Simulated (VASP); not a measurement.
# InSe monolayer under biaxial strain, part 3 of 7

How do the gap and the band positions of InSe monolayer follow biaxial strain?

VASP 6.6.1, plane waves and PAW; the level of theory is named at each step.

So far, gap on the k-mesh (eV): step 2 (relaxing the monolayer) 1.63.

## (5) Strained, atoms relaxed, biaxial strain -0.04

Level of this step: PBE with D3(BJ); plane waves and PAW (In, Se) (VASP).

The cell is held at the strained lattice, and the atoms relax in it.

INCAR

```
SYSTEM = InSe
PREC = Normal
ENCUT = 350
EDIFF = 1E-06
NELM = 120
ISMEAR = 0
SIGMA = 0.03
LREAL = .FALSE.
ALGO = Fast
GGA = PE
IVDW = 12
NBANDS = 15
LORBIT = 11
LWAVE = .FALSE.
LCHARG = .FALSE.
KPAR = 4
IBRION = 2
NSW = 30
ISIF = 2
EDIFFG = -0.015
POTIM = 0.4
MAXMIX = 40
IDIPOL = 3
LDIPOL = .TRUE.
DIPOL = 0.5 0.5 0.5
```

POSCAR

```
InSe
1.0
    3.8762116301      0.0000000000      0.0000000000
   -1.9381058150      3.3568977421      0.0000000000
    0.0000000000      0.0000000000     22.0000000000
In Se
2 2
Direct
    0.3333333333      0.6666666667      0.4366860628
    0.3333333333      0.6666666667      0.5633139372
    0.6666666667      0.3333333333      0.3773759262
    0.6666666667      0.3333333333      0.6226240738
```

KPOINTS

```
Automatic mesh
0
Gamma
9 9 1
0 0 0
```

Potentials, in the order of the species: In and Se (PBE family, release 64).

Run with:

```
> mpirun -np 4 vasp_std
```

Log:

```text
[... set-up lines as in an earlier step ...]
 entering main loop
       N       E                     dE             d eps       ncg     rms          rms(c)
DAV:   1     0.103565979209E+03    0.10357E+03   -0.44287E+03   360   0.607E+02
DAV:   2    -0.595420784352E+00   -0.10416E+03   -0.96251E+02   512   0.131E+02
DAV:   3    -0.141052426543E+02   -0.13510E+02   -0.13382E+02   493   0.561E+01
DAV:   4    -0.144679974871E+02   -0.36275E+00   -0.36244E+00   508   0.111E+01
DAV:   5    -0.144752134193E+02   -0.72159E-02   -0.72151E-02   515   0.142E+00    0.756E+00
RMM:   6    -0.140376470283E+02    0.43757E+00   -0.48182E-01   360   0.285E+00    0.446E+00
RMM:   7    -0.139646160785E+02    0.73031E-01   -0.39716E-01   360   0.272E+00    0.878E-01
RMM:   8    -0.139489645206E+02    0.15652E-01   -0.42456E-02   360   0.108E+00    0.210E-01
RMM:   9    -0.139490018397E+02   -0.37319E-04   -0.43974E-03   370   0.419E-01    0.146E-01
RMM:  10    -0.139490386600E+02   -0.36820E-04   -0.76241E-04   372   0.157E-01    0.672E-02
RMM:  11    -0.139490292631E+02    0.93969E-05   -0.29452E-04   364   0.924E-02    0.232E-02
RMM:  12    -0.139490615886E+02   -0.32326E-04   -0.95453E-05   362   0.484E-02    0.167E-02
RMM:  13    -0.139491386681E+02   -0.77079E-04   -0.60570E-05   361   0.341E-02    0.182E-02
RMM:  14    -0.139491799798E+02   -0.41312E-04   -0.97098E-06   328   0.157E-02    0.556E-03
RMM:  15    -0.139492061320E+02   -0.26152E-04   -0.96408E-06   306   0.111E-02    0.532E-03
RMM:  16    -0.139492230013E+02   -0.16869E-04   -0.56338E-06   294   0.917E-03    0.468E-03
RMM:  17    -0.139492275510E+02   -0.45497E-05   -0.74325E-07   256   0.387E-03    0.465E-03
RMM:  18    -0.139492339330E+02   -0.63820E-05   -0.78155E-07   255   0.325E-03    0.147E-03
RMM:  19    -0.139492361629E+02   -0.22299E-05   -0.96906E-08   178   0.148E-03    0.668E-04
RMM:  20    -0.139492425591E+02   -0.63962E-05   -0.35271E-07   202   0.203E-03    0.252E-04
RMM:  21    -0.139492428554E+02   -0.29621E-06   -0.23981E-08   140   0.103E-03
   1 F= -.14912086E+02 E0= -.14912086E+02  d E =-.149121E+02
 curvature:   0.00 expect dE= 0.000E+00 dE for cont linesearch  0.000E+00
 trial: gam= 0.00000 g(F)=  0.915E-01 g(S)=  0.000E+00 ort = 0.000E+00 (trialstep = 0.100E+01)
 search vector abs. value=  0.915E-01
 bond charge predicted
       N       E                     dE             d eps       ncg     rms          rms(c)
DAV:   1    -0.139986011387E+02   -0.49359E-01   -0.16235E+00   395   0.678E+00    0.580E-01
RMM:   2    -0.140131253809E+02   -0.14524E-01   -0.94314E-02   360   0.163E+00    0.577E-01
RMM:   4    -0.140019557183E+02   -0.19054E-02   -0.72981E-03   360   0.463E-01    0.963E-02
RMM:   5    -0.140022708642E+02   -0.31515E-03   -0.11772E-03   368   0.202E-01    0.605E-02
RMM:   6    -0.140024253882E+02   -0.15452E-03   -0.33161E-04   360   0.105E-01    0.987E-02
RMM:   7    -0.140023918002E+02    0.33588E-04   -0.12995E-04   360   0.597E-02    0.782E-03
RMM:   8    -0.140024033906E+02   -0.11590E-04   -0.19361E-05   374   0.263E-02    0.621E-03
RMM:   9    -0.140024141858E+02   -0.10795E-04   -0.88434E-06   351   0.145E-02    0.261E-03
RMM:  10    -0.140024150107E+02   -0.82490E-06   -0.14744E-06   263   0.664E-03
   2 F= -.14964300E+02 E0= -.14964300E+02  d E =-.522142E-01
[...]
3 F= -.14965285E+02 E0= -.14965285E+02  d E =-.531988E-01
[...]
4 F= -.14969712E+02 E0= -.14969712E+02  d E =-.442744E-02
[...]
5 F= -.14977906E+02 E0= -.14977906E+02  d E =-.126209E-01
[...]
6 F= -.14973406E+02 E0= -.14973406E+02  d E =-.812132E-02
 curvature:  12.51 expect dE= 0.196E-01 dE for cont linesearch  0.191E-01
 ZBRENT: bracketing found
 ZBRENT: interpolating
 opt :   6.2924  next Energy=   -14.979517 (dE=-0.142E-01)
 bond charge predicted
       N       E                     dE             d eps       ncg     rms          rms(c)
DAV:   1    -0.140205325368E+02    0.10792E-01   -0.19387E+00   360   0.739E+00    0.581E-01
RMM:   2    -0.140296076159E+02   -0.90751E-02   -0.76065E-02   360   0.156E+00    0.385E-01
RMM:   3    -0.140294960056E+02    0.11161E-03   -0.16273E-02   360   0.739E-01    0.976E-02
RMM:   4    -0.140296607206E+02   -0.16471E-03   -0.18713E-03   369   0.301E-01    0.531E-02
RMM:   5    -0.140296787700E+02   -0.18049E-04   -0.40123E-04   375   0.142E-01    0.373E-02
RMM:   6    -0.140296734372E+02    0.53328E-05   -0.68141E-05   362   0.569E-02    0.174E-02
RMM:   7    -0.140296763511E+02   -0.29139E-05   -0.22664E-05   361   0.303E-02    0.178E-02
RMM:   8    -0.140296751627E+02    0.11884E-05   -0.46254E-06   317   0.139E-02    0.902E-03
RMM:   9    -0.140296750719E+02    0.90789E-07   -0.38527E-06   308   0.101E-02
   7 F= -.14979331E+02 E0= -.14979331E+02  d E =-.140465E-01
 curvature:  -1.05 expect dE=-0.614E-05 dE for cont linesearch -0.143E-05
 trial: gam= 0.00000 g(F)=  0.583E-05 g(S)=  0.000E+00 ort =-0.821E-04 (trialstep = 0.208E+01)
 search vector abs. value=  0.583E-05
 reached required accuracy - stopping structural energy minimisation
```

Wall time 56 s (4 MPI ranks of AMD EPYC 7571, shared host); peak memory 0.77 GiB.

OUTCAR, selected parts (step 5):

```text
   ENCUT  =  350.0 eV  25.72 Ry    5.07 a.u.   5.91  5.91 33.56*2*pi/ulx,y,z

   NELECT =      18.0000    total number of electrons

 Edisp (eV)   -0.94208

 E-fermi :  -2.5673

 k-point     1 :       0.0000    0.0000    0.0000
  band No.  band energies     occupation
    ...
      5      -3.0750      2.00000
      6      -2.7624      2.00000
      7      -2.7624      2.00000
      8      -2.7000      2.00000
      9      -2.7000      2.00000
     10      -0.6638      0.00000
     11       0.7429      0.00000
     12       2.9174      0.00000
     13       2.9426      0.00000
     14       2.9426      0.00000
    ...

 Edisp (eV)   -0.94966

  Total       2.56717     2.56717    -0.04022     0.00000     0.00000     0.00000
  in kB      14.36801    14.36801    -0.22510     0.00000     0.00000     0.00000
  external pressure =        9.50 kB  Pullay stress =        0.00 kB

 POSITION                                       TOTAL-FORCE (eV/Angst)
 -----------------------------------------------------------------------------------
     -0.00000      2.23793      9.61014        -0.000000     -0.000000      0.008682
     -0.00000      2.23793     12.38986         0.000000     -0.000000     -0.008682
      1.93811      1.11897      8.21573        -0.000000      0.000000     -0.000355
      1.93811      1.11897     13.78427         0.000000      0.000000      0.000355
 -----------------------------------------------------------------------------------
    total drift:                                0.000001     -0.000001     -0.000000

  FREE ENERGIE OF THE ION-ELECTRON SYSTEM (eV)
  ---------------------------------------------------
  free  energy   TOTEN  =       -14.9793313053 eV

  energy  without entropy=      -14.9793313053  energy(sigma->0) =      -14.97933131

 vacuum level on the upper side and lower side of the slab         3.232         3.232

[... 5 parts as in an earlier step ...]

[... 13 further parts left out ...]
```

Relaxation path:

| step | energy less that of the first step (eV) | largest force (eV/Å) |
| --- | --- | --- |
| 1 | 0.0000 | 0.7832 |
| 2 | -0.0522 | 0.2556 |
| 3 | -0.0532 | 0.1779 |
| 4 | -0.0576 | 0.1476 |
| 5 | -0.0658 | 0.0609 |
| 6 | -0.0613 | 0.1091 |
| 7 | -0.0672 | 0.0087 |

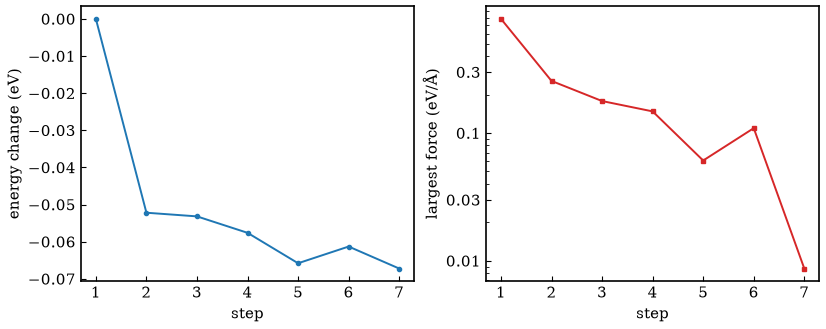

Energy and largest force along the relaxation.

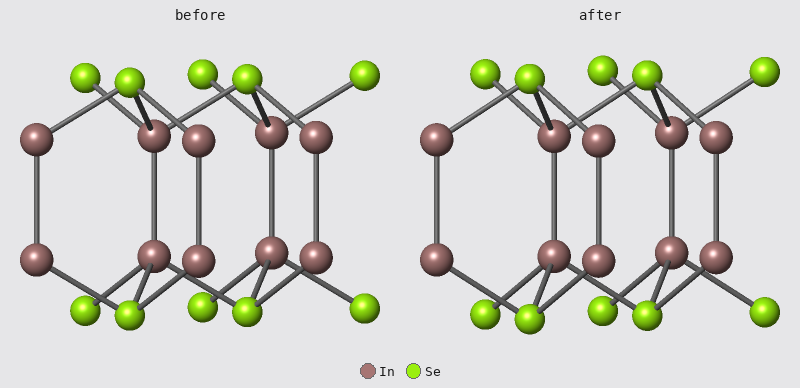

Before and after, at one scale.

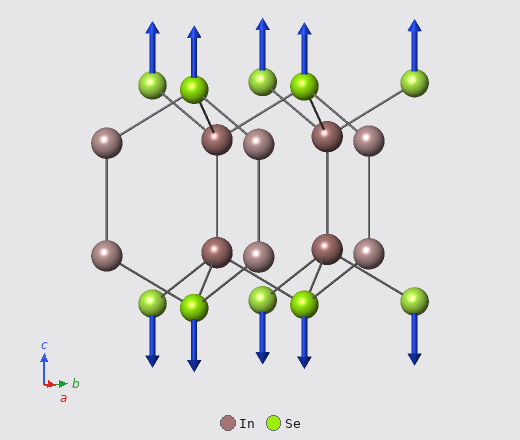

Displacements in the relaxation, exaggerated; the longest in the cell stands for 0.09 Å. 1×2×1 cells are drawn. Some periodic images of atoms are drawn too.

The atoms that moved most (Å):

| atom | dx | dy | dz | length |
| --- | --- | --- | --- | --- |
| Se4 | 0.000 | 0.000 | 0.087 | 0.087 |
| Se3 | 0.000 | 0.000 | -0.087 | 0.087 |

Final coordinates:

```xyz
4
Lattice="3.8762 0.0000 0.0000 -1.9381 3.3569 0.0000 0.0000 0.0000 22.0000" Properties=species:S:1:pos:R:3
In    0.0000    2.2379    9.6101
In    0.0000    2.2379   12.3899
Se    1.9381    1.1190    8.2157
Se    1.9381    1.1190   13.7843
```

Numbers from this step:

| Item | Value |
| --- | --- |
| electronic cycles | 75 |
| free energy (TOTEN) | -14.98 eV |
| Fermi energy | -2.567 eV |
| gap on the k-mesh | 2.036 eV |
| least direct gap on the k-mesh | 2.036 eV |

The run ended after 7 ionic steps, 0.067 eV below its first step, once the forces on the free atoms met EDIFFG = -0.015.

## (6) Strained, levels with spin-orbit coupling, biaxial strain -0.04

This step: PBE with D3(BJ), spin-orbit coupling; plane waves and PAW (In, Se) (VASP 6.6.1).

A static run with spin-orbit coupling gives the gap and the vacuum level at this strain.

INCAR

```
SYSTEM = InSe
PREC = Normal
ENCUT = 350
EDIFF = 1E-06
NELM = 120
ISMEAR = 0
SIGMA = 0.03
LREAL = .FALSE.
ALGO = Fast
GGA = PE
IVDW = 12
LNONCOLLINEAR = .TRUE.
MAGMOM = 0 0 0 0 0 0 0 0 0 0 0 0
NBANDS = 30
GGA_COMPAT = .FALSE.
LASPH = .TRUE.
LSORBIT = .TRUE.
LWAVE = .FALSE.
LCHARG = .FALSE.
KPAR = 4
IDIPOL = 3
LDIPOL = .TRUE.
DIPOL = 0.5 0.5 0.5
LVHAR = .TRUE.
LVACPOTAV = .TRUE.
```

POSCAR

```
InSe
1.0
    3.8762116301      0.0000000000      0.0000000000
   -1.9381058150      3.3568977421      0.0000000000
    0.0000000000      0.0000000000     22.0000000000
In Se
2 2
Direct
    0.3333333333      0.6666666667      0.4368244425
    0.3333333333      0.6666666667      0.5631755575
    0.6666666667      0.3333333333      0.3734420757
    0.6666666667      0.3333333333      0.6265579243
```

KPOINTS is that of step 5.

KPOINTS_OPT

```
Line mode
14
Line-mode
Reciprocal
  0.00000000   0.00000000   0.00000000 GAMMA
  0.50000000   0.00000000   0.00000000 M

  0.50000000   0.00000000   0.00000000 M
  0.33333333   0.33333333   0.00000000 K

  0.33333333   0.33333333   0.00000000 K
  0.00000000   0.00000000   0.00000000 GAMMA
```

Run with:

```
> mpirun -np 4 vasp_ncl
```

Log:

```text
[... set-up lines as in an earlier step ...]
 entering main loop
       N       E                     dE             d eps       ncg     rms          rms(c)
DAV:   1     0.107570686338E+03    0.10757E+03   -0.44035E+03  1140   0.619E+02
DAV:   2     0.182423970602E+01   -0.10575E+03   -0.10156E+03  1662   0.134E+02
DAV:   3    -0.140666293224E+02   -0.15891E+02   -0.15717E+02  1408   0.574E+01
DAV:   4    -0.146183633466E+02   -0.55173E+00   -0.54998E+00  1476   0.130E+01
DAV:   5    -0.146301511416E+02   -0.11788E-01   -0.11783E-01  1486   0.182E+00    0.710E+00
RMM:   6    -0.141815375276E+02    0.44861E+00   -0.50086E-01  1213   0.284E+00    0.419E+00
RMM:   7    -0.141185041326E+02    0.63033E-01   -0.31532E-01  1292   0.240E+00    0.121E+00
RMM:   8    -0.141067978749E+02    0.11706E-01   -0.19209E-02  1350   0.829E-01    0.574E-01
RMM:   9    -0.141055734479E+02    0.12244E-02   -0.96801E-03  1394   0.491E-01    0.191E-01
RMM:  10    -0.141052425032E+02    0.33094E-03   -0.13081E-03  1415   0.210E-01    0.814E-02
RMM:  11    -0.141051869424E+02    0.55561E-04   -0.43042E-04  1427   0.129E-01    0.299E-02
RMM:  12    -0.141052023675E+02   -0.15425E-04   -0.14255E-04  1484   0.620E-02    0.212E-02
RMM:  13    -0.141052682323E+02   -0.65865E-04   -0.11814E-04  1408   0.481E-02    0.122E-02
RMM:  14    -0.141052832655E+02   -0.15033E-04   -0.14673E-05  1499   0.206E-02    0.666E-03
RMM:  15    -0.141053396758E+02   -0.56410E-04   -0.14061E-05  1439   0.172E-02    0.530E-03
RMM:  16    -0.141053653370E+02   -0.25661E-04   -0.67377E-06  1359   0.976E-03    0.397E-03
RMM:  17    -0.141053831901E+02   -0.17853E-04   -0.27228E-06  1251   0.540E-03    0.143E-03
RMM:  18    -0.141053909130E+02   -0.77229E-05   -0.11211E-06  1209   0.400E-03    0.158E-03
RMM:  19    -0.141054045822E+02   -0.13669E-04   -0.61636E-07  1153   0.265E-03    0.187E-03
RMM:  20    -0.141054151453E+02   -0.10563E-04   -0.64158E-07  1137   0.286E-03    0.127E-03
RMM:  21    -0.141054183970E+02   -0.32517E-05   -0.10875E-07   840   0.127E-03    0.575E-04
RMM:  22    -0.141054209323E+02   -0.25353E-05   -0.19193E-07  1043   0.158E-03    0.299E-04
RMM:  23    -0.141054212059E+02   -0.27361E-06   -0.11620E-08   523   0.615E-04
 [... a notice as in an earlier step ...]

   1 F= -.15055077E+02 E0= -.15055077E+02  d E =-.212895E-11  mag=     0.0000     0.0000    -0.0000
 Start KPOINTS_OPT (optional k-point list driver)
k-point batch [1-19\42]
       N       E                     dE             ncg
DAV:   1    -0.255184988639E+03   -0.53006E+04     1140
DAV:   2    -0.211790940973E+04   -0.18627E+04     1716
DAV:   3    -0.240125027007E+04   -0.28334E+03     1404
DAV:   4    -0.241100939852E+04   -0.97591E+01     1468
DAV:   5    -0.241124272960E+04   -0.23333E+00     1542
DAV:   6    -0.241125063039E+04   -0.79008E-02     1486
DAV:   7    -0.241125095921E+04   -0.32882E-03     1550
DAV:   8    -0.241125097446E+04   -0.15244E-04     1398
DAV:   9    -0.241125097521E+04   -0.75291E-06     1188
[...]
k-point batch [39-42\42]
       N       E                     dE             ncg
DAV:   1     0.573541329518E+04   -0.11854E+03      248
DAV:   2     0.538598852255E+04   -0.34942E+03      344
DAV:   3     0.532189256648E+04   -0.64096E+02      298
DAV:   4     0.531969569483E+04   -0.21969E+01      352
DAV:   5     0.531964629251E+04   -0.49402E-01      352
DAV:   6     0.531964504024E+04   -0.12523E-02      364
DAV:   7     0.531964503404E+04   -0.62004E-05      352
DAV:   8     0.531964503397E+04   -0.68221E-07      268
```

Elapsed: 3 min, on 4 MPI ranks; peak memory 1.9 GiB.

From OUTCAR (step 6):

```text
   k-points           NKPTS =     19   k-points in BZ     NKDIM =     19   number of bands    NBANDS=     30

   NELECT =      18.0000    total number of electrons

 E-fermi :  -2.4222

 k-point     1 :       0.0000    0.0000    0.0000
  band No.  band energies     occupation
    ...
     14      -2.7446      1.00000
     15      -2.6124      1.00000
     16      -2.6124      1.00000
     17      -2.5509      1.00000
     18      -2.5509      1.00000
     19      -0.6527      0.00000
     20      -0.6527      0.00000
     21       0.7386      0.00000
     22       0.7386      0.00000
     23       2.7016      0.00000
    ...

 Edisp (eV)   -0.94966

  Total       2.55495     2.55495    -0.05286     0.00000     0.00000     0.00000
  in kB      14.29961    14.29961    -0.29587     0.00000     0.00000     0.00000
  external pressure =        9.43 kB  Pullay stress =        0.00 kB

 POSITION                                       TOTAL-FORCE (eV/Angst)
 -----------------------------------------------------------------------------------
     -0.00000      2.23793      9.61014         0.000000      0.000000      0.017371
     -0.00000      2.23793     12.38986         0.000000      0.000000     -0.017371
      1.93811      1.11897      8.21573        -0.000000      0.000000     -0.001595
      1.93811      1.11897     13.78427         0.000000     -0.000000      0.001595
 -----------------------------------------------------------------------------------
    total drift:                                0.000001     -0.000001      0.000000

  FREE ENERGIE OF THE ION-ELECTRON SYSTEM (eV)
  ---------------------------------------------------
  free  energy   TOTEN  =       -15.0550774395 eV

  energy  without entropy=      -15.0550774395  energy(sigma->0) =      -15.05507744

 vacuum level on the upper side and lower side of the slab         3.310         3.310

 Spin-Orbit-Coupling matrix elements
 Ion:    1  E_soc:     -0.0334275
 Ion:    2  E_soc:     -0.0334275
 Ion:    3  E_soc:     -0.0413021
 Ion:    4  E_soc:     -0.0413021

[... 6 parts as in an earlier step ...]

[... 10 further parts left out ...]
```

LASPH is switched on together with spin-orbit coupling, so the change from the scalar run holds both.

This step gave:

* electronic cycles: 23
* free energy (TOTEN): -15.06 eV
* Fermi energy: -2.422 eV
* least gap on mesh and path: 1.898 eV
* least direct gap on mesh and path: 1.898 eV
* vacuum levels: 3.31, 3.31 eV
* ionisation potentials of the upper and lower face: 5.861, 5.861 eV
* electron affinities of the upper and lower face: 3.963, 3.963 eV

On-site spin-orbit energy by atom:

| atom | on-site spin-orbit energy (eV) |
| --- | --- |
| In1 | -0.0334 |
| In2 | -0.0334 |
| Se3 | -0.0413 |
| Se4 | -0.0413 |

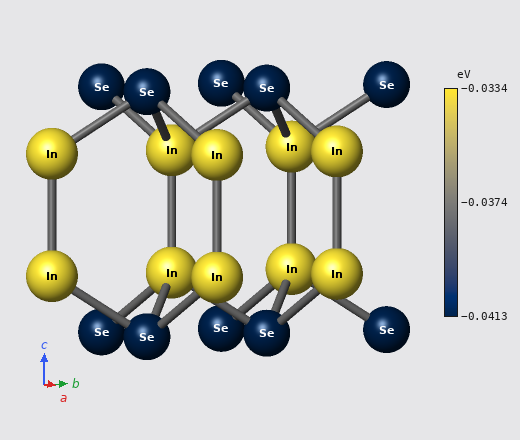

Atoms coloured by on-site spin-orbit energy. 1×2×1 cells are drawn. Some periodic images of atoms are drawn too.

The electronic bands at the labelled points (eV, zero at the valence-band top; v1 is the highest filled band, c1 the lowest empty one):

| point | v4 | v3 | v2 | v1 | c1 | c2 | c3 | c4 |
| --- | --- | --- | --- | --- | --- | --- | --- | --- |
| Γ | -0.06 | -0.06 | 0.00 | 0.00 | 1.90 | 1.90 | 3.29 | 3.29 |
| M | -1.28 | -1.28 | -1.11 | -1.11 | 2.14 | 2.14 | 2.30 | 2.30 |
| K | -1.52 | -1.46 | -1.35 | -1.26 | 2.14 | 2.17 | 2.94 | 3.07 |
| Γ | -0.06 | -0.06 | 0.00 | 0.00 | 1.90 | 1.90 | 3.29 | 3.29 |

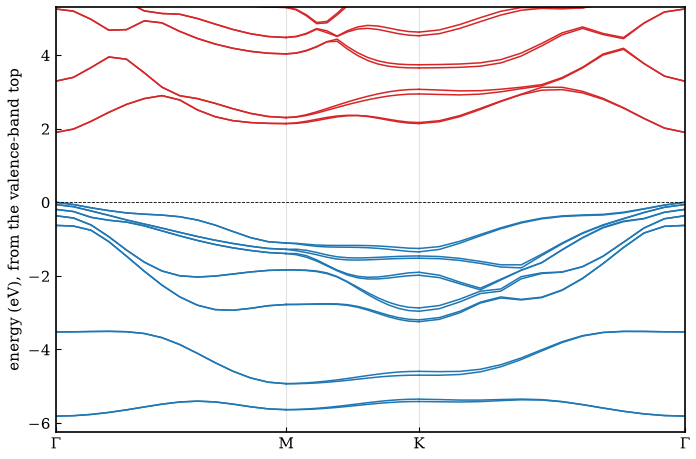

Electronic bands along the path; lines of filled and empty bands in two colours.

The planar average of the electrostatic potential oscillates, so the rows of the table below give means over windows of 2 Å about each position, cut where the curve ends. Its maxima inside the range that stand out by 2 % of the span (Å: eV): 9.1: -5.86, 11.0: 2.72, 12.9: -5.86. Its minima: 8.7: -7.23, 9.6: -6.68, 12.4: -6.68, 13.3: -7.23.

Zero at the Fermi level. Planar average of the electrostatic potential against height; means over each step:

| height (Å) | planar average of the electrostatic potential (eV) |
| --- | --- |
| 0 | 5.73 |
| 2 | 5.73 |
| 4 | 5.73 |
| 6 | 5.55 |
| 8 | -3.16 |
| 10 | -3.39 |
| 12 | -3.39 |
| 14 | -3.16 |
| 16 | 5.55 |
| 18 | 5.73 |
| 20 | 5.73 |

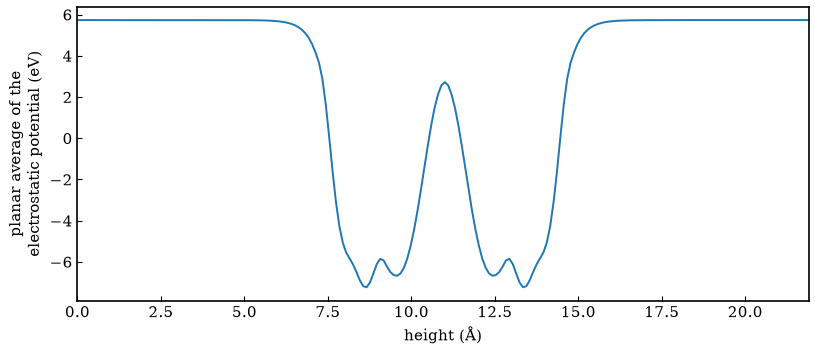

Planar average of the electrostatic potential, plotted against height.

(Continued in part 4 of 7.)

[Lines on the potential files, build, host, timing and source positions are cut from VASP's logs without a mark.]

[Logs are printed without paths, hosts, clocks, repeated set-up lines and the standing remarks that a program may print on its own settings, such as how far it seeks lower states.]

[Hosts, paths, dates, database ids (printed as entryN), source tags and the programs' standing remarks are cut or masked in the printed files.]

[Runs that stopped without an error message from VASP are left out.]

[In band tables of VASP the shares of atoms and orbitals are scaled to a sum of 1 inside the atoms' spheres.]
